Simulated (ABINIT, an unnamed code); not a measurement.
**AlN (P6_3mc): the screening step of ABINIT by different routes**

Wanted: parallel efficiency and the cost of each switch for one step on AlN (P6_3mc).

Method: PBE and many-body steps on it, plane waves, in ABINIT 10.8.3.

The database entry behind the starting cell differs from later determinations by our own check (inner coordinate u about 0.002 short), so it need not match the best structure at ambient conditions.

**1. Set-up**

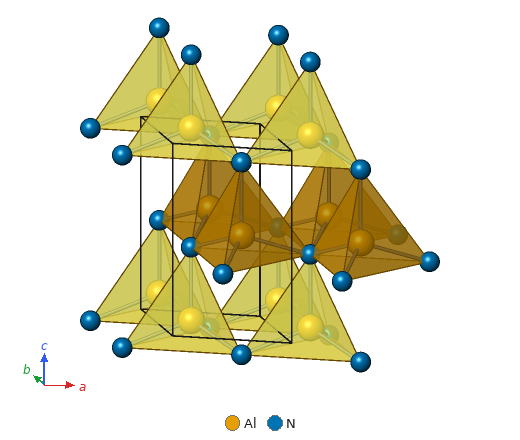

Start, viewed slightly off an axis; aluminium orange, nitrogen blue. 2×2×1 cells are drawn. Some periodic images of atoms are drawn too.

Structure file:

```cif
data_structure
_symmetry_space_group_name_H-M 'P6_3mc'
_symmetry_Int_Tables_number 186
_cell_length_a 3.1130
_cell_length_b 3.1130
_cell_length_c 4.9810
_cell_angle_alpha 90.000
_cell_angle_beta 90.000
_cell_angle_gamma 120.000
_cell_volume 41.80
loop_
_atom_site_label
_atom_site_type_symbol
_atom_site_symmetry_multiplicity
_atom_site_Wyckoff_symbol
_atom_site_fract_x
_atom_site_fract_y
_atom_site_fract_z
_atom_site_occupancy
Al1 Al 2 b 0.33333 0.66667 0.00000 1
N1 N 2 b 0.33333 0.66667 0.38000 1
```

The cell and positions come from the Crystallography Open Database and are kept as given unless a step says otherwise.

**2. Base**

This step: ABINIT 10.8.3; RPA screening on PBE, plane waves, norm-conserving pseudopotentials.

The RPA dielectric matrix is built and inverted for each q.

run.abi

```
acell 3*1.0 Angstrom
rprim 
  3.113000000011 -0.000000000003 0.000000000000
  -1.556500000003 2.695937081992 0.000000000000
  0.000000000000 0.000000000000 4.981000000000
ntypat 2
znucl 13 7
natom 4
typat 1 1 2 2
xred 
  0.333333333333 0.666666666667 0.000000000000
  0.666666666667 0.333333333333 0.500000000000
  0.333333333333 0.666666666667 0.380000000000
  0.666666666667 0.333333333333 0.880000000000
pp_dirpath "pseudos"
pseudos "Al.upf, N.upf"
ecut 36
ngkpt 6 6 4
nshiftk 1
shiftk 0 0 0
kptopt 1
chksymbreak 0
istwfk *1
occopt 1
irdwfk 1
optdriver 3
nband 132
ecuteps 7
inclvkb 2
awtr 1
symchi 1
indata_prefix "in"
outdata_prefix "out"
tmpdata_prefix "tmp"
```

The run is started by

```console
> OMP_NUM_THREADS=1 mpirun -n 56 abinit run.abi > log
```

Log:

```text
.Version 10.8.3 of ABINIT. v10.8.2 released Aug 2026.

 Symmetries : space group P6_3 m c (#186); Bravais hP (primitive hexag.)
[... echo of the input left out ...]
== DATASET  1 ==================================================================
-   mpi_nproc: 56, omp_nthreads: 1 (-1 if OMP is not activated)

--- !DatasetInfo
iteration_state: {dtset: 1, }
dimensions: {natom: 4, nkpt: 21, mband: 132, nsppol: 1, nspinor: 1, nspden: 1, mpw: 2934, }
cutoff_energies: {ecut:  36.0, pawecutdg:  -1.0, }
electrons: {nelect:   1.60000000E+01, charge:   0.00000000E+00, occopt:   1.00000000E+00, tsmear:   1.00000000E-02, }

 SCREENING: Calculation of the susceptibility and dielectric matrices

 Based on a program developped by R.W. Godby, V. Olevano, G. Onida, and L. Reining.
 Incorporated in ABINIT by V. Olevano, G.-M. Rignanese, and M. Torrent.
.Using double precision arithmetic ; gwpc =  8

[... cell and pseudopotentials left out ...]
--------------------------------------------------------------------------------

 ==== K-mesh for the wavefunctions ====
 Number of points in the irreducible wedge :    21
[... list of points left out ...]
 Together with 12 symmetry operations and time-reversal symmetry
 yields   144 points in the full Brillouin Zone.

 ==== Q-mesh for the screening function ====
 Number of points in the irreducible wedge :    21
[... list of points left out ...]
 Together with 12 symmetry operations and time-reversal symmetry
 yields   144 points in the full Brillouin Zone.

 setmesh: FFT mesh size selected  =    20x   20x   40
          total number of points  =        16000

 vcoul_init : cutoff-mode = AUXILIARY_FUNCTION
 q-points for optical limit:   1
     1)      0.000010    0.000020    0.000030

- screening: taking advantage of time-reversal symmetry
- Maximum band index for partially occupied states nbvw = 8
- Remaining bands to be divided among processors   nbcw = 124
- Number of bands treated by each node ~2

 Number of electrons calculated from density =   16.0000; Expected =   16.0000
 average of density, n =  0.056718
 r_s =    1.6146
 omega_plasma =   22.9728 [eV]

 calculating chi0 at frequencies [eV] :
  1    0.000000E+00    0.000000E+00
  2    0.000000E+00    2.297283E+01

--------------------------------------------------------------------------------
  q-point number  1        q = ( 0.000000, 0.000000, 0.000000) [r.l.u.]
--------------------------------------------------------------------------------
[... chi0 elements left out ...]
 For q-point:  0.000010 0.000020 0.000030
  dielectric constant =   4.2135
  dielectric constant without local fields =   4.6419

  Average fulfillment of the sum rule on Im[epsilon] for q-point    1 :     85.07  [%]
[... wings left out ...]
  q-point number  2        q = ( 0.166667, 0.000000, 0.000000) [r.l.u.]
--------------------------------------------------------------------------------
[... chi0 elements left out ...]
  Average fulfillment of the sum rule on Im[epsilon] for q-point    2 :     91.56  [%]

 [... 19 further q-points ...]
```

The job ended after 58 s (56 MPI ranks of Arm Neoverse N1, host not shared; peak memory 8 GiB; 53 min of CPU time).

Numbers from this step:

```
ε∞ with local fields, on this mesh, along the program's q direction : 4.213
the same without local fields                                       : 4.642
plasma frequency                                                    : 22.97 eV
plane waves in the screening matrix                                 : 251
```

Local fields lower ε∞ by 9 %.

**3. Ranks (16 × 1)**

run.abi is that of step 2.

The run is started by

```console
> OMP_NUM_THREADS=1 mpirun -n 16 abinit run.abi > log
```

Log:

```text
.Version 10.8.3 of ABINIT. v10.8.2 released Aug 2026.

 Symmetries : space group P6_3 m c (#186); Bravais hP (primitive hexag.)
[... echo of the input left out ...]
== DATASET  1 ==================================================================
-   mpi_nproc: 16, omp_nthreads: 1 (-1 if OMP is not activated)

--- !DatasetInfo
iteration_state: {dtset: 1, }
dimensions: {natom: 4, nkpt: 21, mband: 132, nsppol: 1, nspinor: 1, nspden: 1, mpw: 2934, }
cutoff_energies: {ecut:  36.0, pawecutdg:  -1.0, }
[...]
--------------------------------------------------------------------------------
[... chi0 elements left out ...]
 For q-point:  0.000010 0.000020 0.000030
  dielectric constant =   4.2135
  dielectric constant without local fields =   4.6419

  Average fulfillment of the sum rule on Im[epsilon] for q-point    1 :     85.07  [%]
[... wings left out ...]
  q-point number  2        q = ( 0.166667, 0.000000, 0.000000) [r.l.u.]
--------------------------------------------------------------------------------
[... chi0 elements left out ...]
  Average fulfillment of the sum rule on Im[epsilon] for q-point    2 :     91.56  [%]

 [... 19 further q-points ...]
```

Elapsed: 66 s, on 16 MPI ranks; peak memory 2.8 GiB; 18 min of CPU time.

This step gave:

```yaml
eps_infinity_with_local_fields_on_this_mesh_along_the_program_s_q_direction: 4.213
the_same_without_local_fields: 4.642
plasma_frequency: 22.97 eV
plane_waves_in_the_screening_matrix: 251
```

**4. Ranks (8 × 1)**

run.abi is that of step 3.

The run is started by

```console
> OMP_NUM_THREADS=1 mpirun -n 8 abinit run.abi > log
```

Log:

```text
.Version 10.8.3 of ABINIT. v10.8.2 released Aug 2026.

 Symmetries : space group P6_3 m c (#186); Bravais hP (primitive hexag.)
[... echo of the input left out ...]
== DATASET  1 ==================================================================
-   mpi_nproc: 8, omp_nthreads: 1 (-1 if OMP is not activated)

--- !DatasetInfo
iteration_state: {dtset: 1, }
dimensions: {natom: 4, nkpt: 21, mband: 132, nsppol: 1, nspinor: 1, nspden: 1, mpw: 2934, }
cutoff_energies: {ecut:  36.0, pawecutdg:  -1.0, }
[...]
--------------------------------------------------------------------------------
[... chi0 elements left out ...]
 For q-point:  0.000010 0.000020 0.000030
  dielectric constant =   4.2135
  dielectric constant without local fields =   4.6419

  Average fulfillment of the sum rule on Im[epsilon] for q-point    1 :     85.07  [%]
[... wings left out ...]
  q-point number  2        q = ( 0.166667, 0.000000, 0.000000) [r.l.u.]
--------------------------------------------------------------------------------
[... chi0 elements left out ...]
  Average fulfillment of the sum rule on Im[epsilon] for q-point    2 :     91.56  [%]

 [... 19 further q-points ...]
```

It took 2.1 min on 8 MPI ranks; peak memory 1.9 GiB.

Numbers from this step:

| Item | Value |
| --- | --- |
| ε∞ with local fields, on this mesh, along the program's q direction | 4.213 |
| the same without local fields | 4.642 |
| plasma frequency | 22.97 eV |
| plane waves in the screening matrix | 251 |

**5. Ranks (4 × 1)**

run.abi is that of step 4.

The run is started by

```console
> OMP_NUM_THREADS=1 mpirun -n 4 abinit run.abi > log
```

Log:

```text
.Version 10.8.3 of ABINIT. v10.8.2 released Aug 2026.

 Symmetries : space group P6_3 m c (#186); Bravais hP (primitive hexag.)
[... echo of the input left out ...]
== DATASET  1 ==================================================================
-   mpi_nproc: 4, omp_nthreads: 1 (-1 if OMP is not activated)

--- !DatasetInfo
iteration_state: {dtset: 1, }
dimensions: {natom: 4, nkpt: 21, mband: 132, nsppol: 1, nspinor: 1, nspden: 1, mpw: 2934, }
cutoff_energies: {ecut:  36.0, pawecutdg:  -1.0, }
[...]
--------------------------------------------------------------------------------
[... chi0 elements left out ...]
 For q-point:  0.000010 0.000020 0.000030
  dielectric constant =   4.2135
  dielectric constant without local fields =   4.6419

  Average fulfillment of the sum rule on Im[epsilon] for q-point    1 :     85.07  [%]
[... wings left out ...]
  q-point number  2        q = ( 0.166667, 0.000000, 0.000000) [r.l.u.]
--------------------------------------------------------------------------------
[... chi0 elements left out ...]
  Average fulfillment of the sum rule on Im[epsilon] for q-point    2 :     91.56  [%]

 [... 19 further q-points ...]
```

Wall time 3.9 min (4 MPI ranks); peak memory 1.3 GiB.

Numbers from this step:

| Property | Result |
| --- | --- |
| ε∞ with local fields, on this mesh, along the program's q direction | 4.213 |
| the same without local fields | 4.642 |
| plasma frequency | 22.97 eV |
| plane waves in the screening matrix | 251 |

**6. Ranks (2 × 1)**

run.abi is that of step 5.

The run is started by

```console
> OMP_NUM_THREADS=1 mpirun -n 2 abinit run.abi > log
```

Log:

```text
.Version 10.8.3 of ABINIT. v10.8.2 released Aug 2026.

 Symmetries : space group P6_3 m c (#186); Bravais hP (primitive hexag.)
[... echo of the input left out ...]
== DATASET  1 ==================================================================
-   mpi_nproc: 2, omp_nthreads: 1 (-1 if OMP is not activated)

--- !DatasetInfo
iteration_state: {dtset: 1, }
dimensions: {natom: 4, nkpt: 21, mband: 132, nsppol: 1, nspinor: 1, nspden: 1, mpw: 2934, }
cutoff_energies: {ecut:  36.0, pawecutdg:  -1.0, }
[...]
--------------------------------------------------------------------------------
[... chi0 elements left out ...]
 For q-point:  0.000010 0.000020 0.000030
  dielectric constant =   4.2135
  dielectric constant without local fields =   4.6419

  Average fulfillment of the sum rule on Im[epsilon] for q-point    1 :     85.07  [%]
[... wings left out ...]
  q-point number  2        q = ( 0.166667, 0.000000, 0.000000) [r.l.u.]
--------------------------------------------------------------------------------
[... chi0 elements left out ...]
  Average fulfillment of the sum rule on Im[epsilon] for q-point    2 :     91.56  [%]

 [... 19 further q-points ...]
```

Run time: 7.6 min. Hardware: 2 MPI ranks; peak memory 1 GiB; 15 min of CPU time.

Numbers from this step:

```yaml
eps_infinity_with_local_fields_on_this_mesh_along_the_program_s_q_direction: 4.213
the_same_without_local_fields: 4.642
plasma_frequency: 22.97 eV
plane_waves_in_the_screening_matrix: 251
```

**7. Ranks (1 × 1)**

run.abi is that of step 6.

The run is started by

```console
> OMP_NUM_THREADS=1 abinit run.abi > log
```

Log:

```text
.Version 10.8.3 of ABINIT. v10.8.2 released Aug 2026.

 Symmetries : space group P6_3 m c (#186); Bravais hP (primitive hexag.)
[... echo of the input left out ...]
== DATASET  1 ==================================================================
-   mpi_nproc: 1, omp_nthreads: 1 (-1 if OMP is not activated)

--- !DatasetInfo
iteration_state: {dtset: 1, }
dimensions: {natom: 4, nkpt: 21, mband: 132, nsppol: 1, nspinor: 1, nspden: 1, mpw: 2934, }
cutoff_energies: {ecut:  36.0, pawecutdg:  -1.0, }
[...]
--------------------------------------------------------------------------------
[... chi0 elements left out ...]
 For q-point:  0.000010 0.000020 0.000030
  dielectric constant =   4.2135
  dielectric constant without local fields =   4.6419

  Average fulfillment of the sum rule on Im[epsilon] for q-point    1 :     85.07  [%]
[... wings left out ...]
  q-point number  2        q = ( 0.166667, 0.000000, 0.000000) [r.l.u.]
--------------------------------------------------------------------------------
[... chi0 elements left out ...]
  Average fulfillment of the sum rule on Im[epsilon] for q-point    2 :     91.56  [%]

 [... 19 further q-points ...]
```

It took 15 min on 1 MPI rank; peak memory 0.88 GiB.

Numbers from this step:

```
ε∞ with local fields, on this mesh, along the program's q direction : 4.213
the same without local fields                                       : 4.642
plasma frequency                                                    : 22.97 eV
plane waves in the screening matrix                                 : 251
```

**8. Threads in place of ranks (14 × 4)**

run.abi is that of step 7.

The run is started by

```console
> OMP_NUM_THREADS=4 mpirun -n 14 abinit run.abi > log
```

Log:

```text
.Version 10.8.3 of ABINIT. v10.8.2 released Aug 2026.

 Symmetries : space group P6_3 m c (#186); Bravais hP (primitive hexag.)
[... echo of the input left out ...]
== DATASET  1 ==================================================================
-   mpi_nproc: 14, omp_nthreads: 4 (-1 if OMP is not activated)

--- !DatasetInfo
iteration_state: {dtset: 1, }
dimensions: {natom: 4, nkpt: 21, mband: 132, nsppol: 1, nspinor: 1, nspden: 1, mpw: 2934, }
cutoff_energies: {ecut:  36.0, pawecutdg:  -1.0, }
[...]
--------------------------------------------------------------------------------
[... chi0 elements left out ...]
 For q-point:  0.000010 0.000020 0.000030
  dielectric constant =   4.2135
  dielectric constant without local fields =   4.6419

  Average fulfillment of the sum rule on Im[epsilon] for q-point    1 :     85.07  [%]
[... wings left out ...]
  q-point number  2        q = ( 0.166667, 0.000000, 0.000000) [r.l.u.]
--------------------------------------------------------------------------------
[... chi0 elements left out ...]
  Average fulfillment of the sum rule on Im[epsilon] for q-point    2 :     91.56  [%]

 [... 19 further q-points ...]
```

It took 79 s on 14 MPI ranks; peak memory 2.6 GiB; 26 min of CPU time.

This step gave:

```yaml
eps_infinity_with_local_fields_on_this_mesh_along_the_program_s_q_direction: 4.213
the_same_without_local_fields: 4.642
plasma_frequency: 22.97 eV
plane_waves_in_the_screening_matrix: 251
```

**9. No symmetry**

run.abi, as its differences from that of step 8:

```diff
@@ -30,3 +30,3 @@
 awtr 1
-symchi 1
+symchi 0
 indata_prefix "in"
```

The run is started by

```console
> OMP_NUM_THREADS=1 mpirun -n 56 abinit run.abi > log
```

Log:

```text
.Version 10.8.3 of ABINIT. v10.8.2 released Aug 2026.

 Symmetries : space group P6_3 m c (#186); Bravais hP (primitive hexag.)
[... echo of the input left out ...]
== DATASET  1 ==================================================================
-   mpi_nproc: 56, omp_nthreads: 1 (-1 if OMP is not activated)

--- !DatasetInfo
iteration_state: {dtset: 1, }
dimensions: {natom: 4, nkpt: 21, mband: 132, nsppol: 1, nspinor: 1, nspden: 1, mpw: 2934, }
cutoff_energies: {ecut:  36.0, pawecutdg:  -1.0, }
[...]
--------------------------------------------------------------------------------
[... chi0 elements left out ...]
 For q-point:  0.000010 0.000020 0.000030
  dielectric constant =   4.2135
  dielectric constant without local fields =   4.6419

  Average fulfillment of the sum rule on Im[epsilon] for q-point    1 :     85.07  [%]
[... wings left out ...]
  q-point number  2        q = ( 0.166667, 0.000000, 0.000000) [r.l.u.]
--------------------------------------------------------------------------------
[... chi0 elements left out ...]
  Average fulfillment of the sum rule on Im[epsilon] for q-point    2 :     91.56  [%]

 [... 19 further q-points ...]
```

Wall time 1.8 min (56 MPI ranks); peak memory 20 GiB.

This step gave:

* ε∞ with local fields, on this mesh, along the program's q direction: 4.213
* the same without local fields: 4.642
* plasma frequency: 22.97 eV
* plane waves in the screening matrix: 251

**10. No time reversal**

run.abi, as its differences from that of step 9:

```diff
@@ -29,4 +29,4 @@
 inclvkb 2
-awtr 1
-symchi 0
+awtr 0
+symchi 1
 indata_prefix "in"
```

Log:

```text
.Version 10.8.3 of ABINIT. v10.8.2 released Aug 2026.

 Symmetries : space group P6_3 m c (#186); Bravais hP (primitive hexag.)
[... echo of the input left out ...]
== DATASET  1 ==================================================================
-   mpi_nproc: 56, omp_nthreads: 1 (-1 if OMP is not activated)

--- !DatasetInfo
iteration_state: {dtset: 1, }
dimensions: {natom: 4, nkpt: 21, mband: 132, nsppol: 1, nspinor: 1, nspden: 1, mpw: 2934, }
cutoff_energies: {ecut:  36.0, pawecutdg:  -1.0, }
[...]
--------------------------------------------------------------------------------
[... chi0 elements left out ...]
 For q-point:  0.000010 0.000020 0.000030
  dielectric constant =   4.2135
  dielectric constant without local fields =   4.6419

  Average fulfillment of the sum rule on Im[epsilon] for q-point    1 :     85.07  [%]
[... wings left out ...]
  q-point number  2        q = ( 0.166667, 0.000000, 0.000000) [r.l.u.]
--------------------------------------------------------------------------------
[... chi0 elements left out ...]
  Average fulfillment of the sum rule on Im[epsilon] for q-point    2 :     91.56  [%]

 [... 19 further q-points ...]
```

Wall time 58 s (56 MPI ranks); peak memory 8 GiB.

Numbers from this step:

```yaml
eps_infinity_with_local_fields_on_this_mesh_along_the_program_s_q_direction: 4.213
the_same_without_local_fields: 4.642
plasma_frequency: 22.97 eV
plane_waves_in_the_screening_matrix: 251
```

**11. Work shared over k-points**

run.abi, as its differences from that of step 10:

```diff
@@ -29,4 +29,5 @@
 inclvkb 2
-awtr 0
+awtr 1
 symchi 1
+gwpara 1
 indata_prefix "in"
```

Log:

```text
.Version 10.8.3 of ABINIT. v10.8.2 released Aug 2026.

 Symmetries : space group P6_3 m c (#186); Bravais hP (primitive hexag.)
[... echo of the input left out ...]
== DATASET  1 ==================================================================
-   mpi_nproc: 56, omp_nthreads: 1 (-1 if OMP is not activated)

--- !DatasetInfo
iteration_state: {dtset: 1, }
dimensions: {natom: 4, nkpt: 21, mband: 132, nsppol: 1, nspinor: 1, nspden: 1, mpw: 2934, }
cutoff_energies: {ecut:  36.0, pawecutdg:  -1.0, }
[...]
--------------------------------------------------------------------------------
[... chi0 elements left out ...]
 For q-point:  0.000010 0.000020 0.000030
  dielectric constant =   4.2135
  dielectric constant without local fields =   4.6419

  Average fulfillment of the sum rule on Im[epsilon] for q-point    1 :     85.07  [%]
[... wings left out ...]
  q-point number  2        q = ( 0.166667, 0.000000, 0.000000) [r.l.u.]
--------------------------------------------------------------------------------
[... chi0 elements left out ...]
  Average fulfillment of the sum rule on Im[epsilon] for q-point    2 :     91.56  [%]

 [... 19 further q-points ...]
```

The job ended after 61 s (56 MPI ranks; peak memory 22 GiB; 57 min of CPU time).

This step gave:

```yaml
eps_infinity_with_local_fields_on_this_mesh_along_the_program_s_q_direction: 4.213
the_same_without_local_fields: 4.642
plasma_frequency: 22.97 eV
plane_waves_in_the_screening_matrix: 251
```

(Continued in part 2 of 2.)

[Paths, hosts, dates, memory and timing lines, banners, echoed tables and standing remarks are left out of the program output.]

[Logs are printed without paths, hosts, clocks, repeated set-up lines and the standing remarks that a program may print on its own settings, such as how far it seeks lower states.]

[Runs of the session that timed out or met a known fault of the program may be left out.]

[Hosts, paths, dates, database ids (printed as entryN), source tags and the programs' standing remarks are cut or masked in the printed files.]

[G0W0 gaps are taken among the corrected bands and points alone; a level outside them can change the order at an edge.]

[Where the unnamed code stands beside ABINIT at settings called matched, ABINIT's density can come from a denser mesh and the files from another edition; pairs whose starting gaps differed by over 0.03 eV were left out, so agreement reads better than it is.]
